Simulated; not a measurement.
## Electronic structure of C4H5ClSSi (SMILES [SiH3]c1sccc1Cl) in real space

The calculation's input:

```
crystal:
  periodic: [false, false, false]
  atoms:
    - {symbol: C, position_ang: [-0.199319, 2.138057, -0.112528]}
    - {symbol: C, position_ang: [-0.140512, 0.571664, -2.074679]}
    - {symbol: C, position_ang: [-1.062708, 0.183384, -1.135814]}
    - {symbol: C, position_ang: [-1.084668, 1.081909, -0.028173]}
    - {symbol: Cl, position_ang: [-2.149760, 0.864001, 1.331762]}
    - {symbol: S, position_ang: [0.685459, 2.014044, -1.606902]}
    - {symbol: Si, position_ang: [0.071505, 3.517041, 1.123623]}
    - {symbol: H, position_ang: [1.132366, 4.409129, 0.576503]}
    - {symbol: H, position_ang: [0.513365, 2.966753, 2.435069]}
    - {symbol: H, position_ang: [-1.180957, 4.298336, 1.320760]}
    - {symbol: H, position_ang: [0.095922, 0.082816, -3.018836]}
    - {symbol: H, position_ang: [-1.701386, -0.695742, -1.215136]}
basis:
  gaussian: {orbitals: def2-SVPD}
output: {forces: true, orbitals: {seedname: orbitals}}
hamiltonian: {xc: {name: PBE0}}
```

Launched as:

```sh
dft run input.yaml --threads 2 --pin off --max-ram 5220MiB --events-out events.jsonl --progress --plain --runs-dir runs
```

Geometry: B3LYP-D3(BJ)/def2-SVP.

Level of theory: isolated molecule in a Gaussian basis; Kohn-Sham density functional theory, functional PBE0.

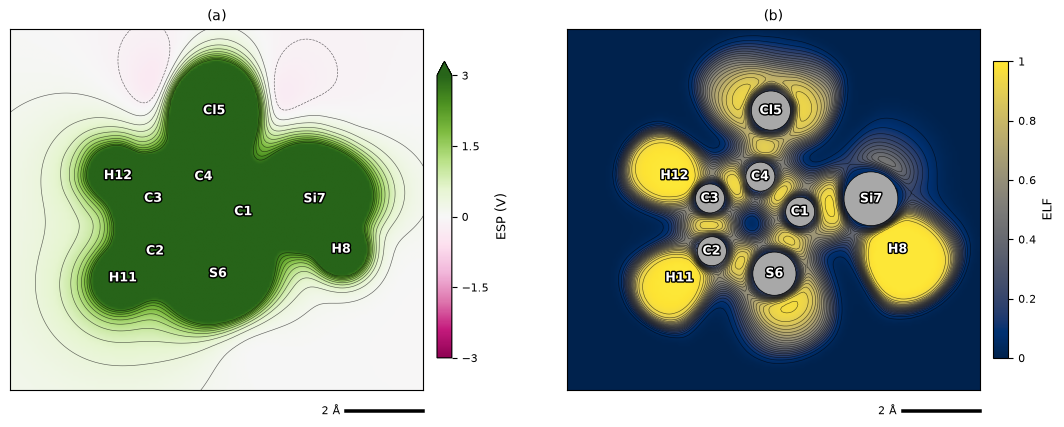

Figure 1. (a) molecular electrostatic potential; (b) electron localisation function on the plane of atoms C2, C3 and C4. Grey discs cover the atomic cores in the ELF map.

**Interpret the plot.**

The section cuts through C, Cl, S, Si and H sites. C–C (1.37 Å): the ELF peaks at about 0.95 between the atoms: a covalent bond. C–S (1.73 Å): the ELF peaks at about 0.90 between the atoms, as expected for localised, covalent bonding. C–Cl (1.74 Å): the ELF peaks at about 0.90 between the atoms; localised, covalent bonding. C–Si (1.87 Å): the ELF peaks at about 0.95 between the atoms, as expected for localised, covalent bonding. C–H (1.09 Å): the ELF climbs to about 1 towards the hydrogen, as it does in any bond to H (an ordinary covalent bond to hydrogen). The ELF also peaks beside S6 and Cl5, away from the bonds: lone-pair regions. In this plane, outside the dense part of the molecule, the potential is most negative (−0.4 V) near Cl5.

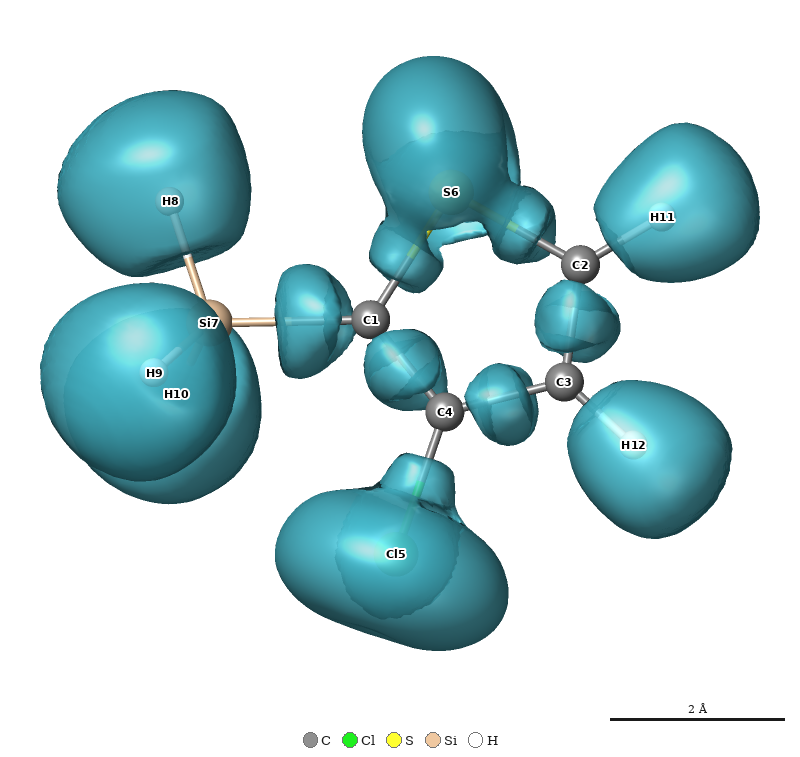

Figure 2. Isosurface of the electron localisation function at 0.75 (cyan), seen across its widest extent. Core shells and regions of very low density are left out.

**Where are the electrons localised?**

The ELF exceeds this value in three regions between bonded C–C atoms (shared pairs), one region between bonded C–Si atoms (shared pairs), five regions around hydrogen nuclei, one region on Cl in which the atom's valence shell and bonds are merged and one region on S in which the atom's valence shell and bonds are merged.

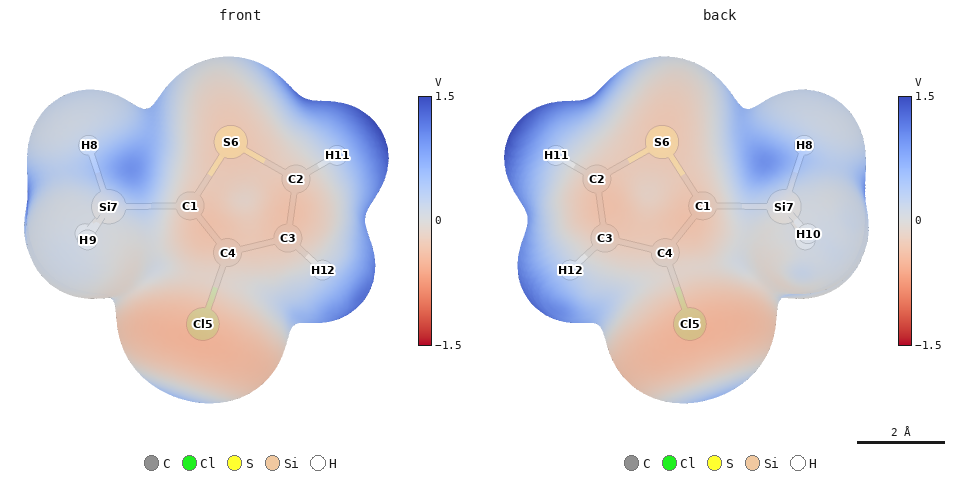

Figure 3. The electrostatic potential painted on the density surface at 0.002 e/bohr³, seen from the front and from behind; red is negative and blue positive.

**Where is the surface potential most negative and most positive?**

The most negative region (about −0.5 V) lies over Cl5, the most positive (about +1.4 V) over H11. Cl5 shows a σ-hole: about +0.5 V at the tip opposite its bond, against about −0.3 V on its flanks.

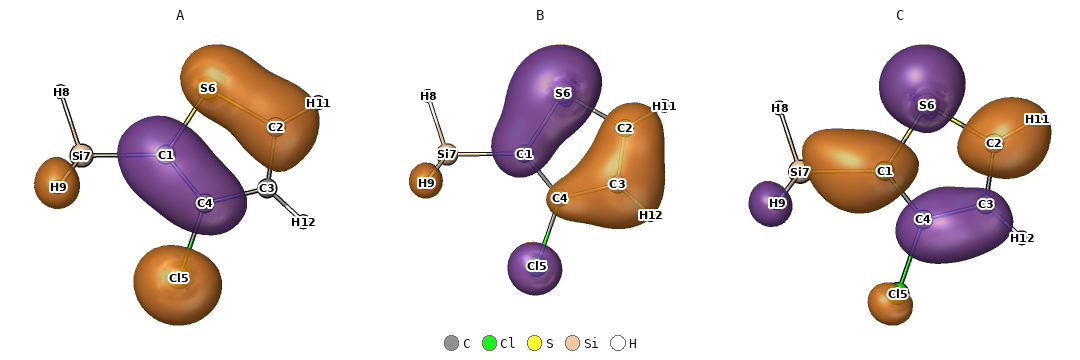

Figure 4. Three frontier orbitals at ±0.08 Å⁻³ᐟ² (orange and purple are the two phases), in no order.

**Which picture is the HOMO−1, the HOMO and the LUMO?**

B is the HOMO−1 (−7.57 eV). Its weight (Hirshfeld) is mainly on S6 (about 35 %), C3 (about 30 %), C2 (about 15 %), C1 (about 10 %) and C4 (about 5 %). A is the HOMO (−7.12 eV). It lies mainly on C1 (about 20 %), C4 (about 20 %), Cl5 (about 15 %), C2 (about 15 %) and S6 (about 15 %). C is the LUMO (−1.18 eV). Its weight (Hirshfeld) is mainly on S6 (about 20 %), C2 (about 20 %), C1 (about 20 %), C4 (about 15 %), C3 (about 10 %) and Si7 (about 5 %).

**What is the HOMO–LUMO gap?**

5.94 eV between the orbital energies.

Run time: the run behind this (12 atoms in its input) needed 11 s of wall time on 2 threads of Intel Xeon Platinum 8259CL (Skylake/Cascade Lake). The host was shared with other jobs. The program was a development build.
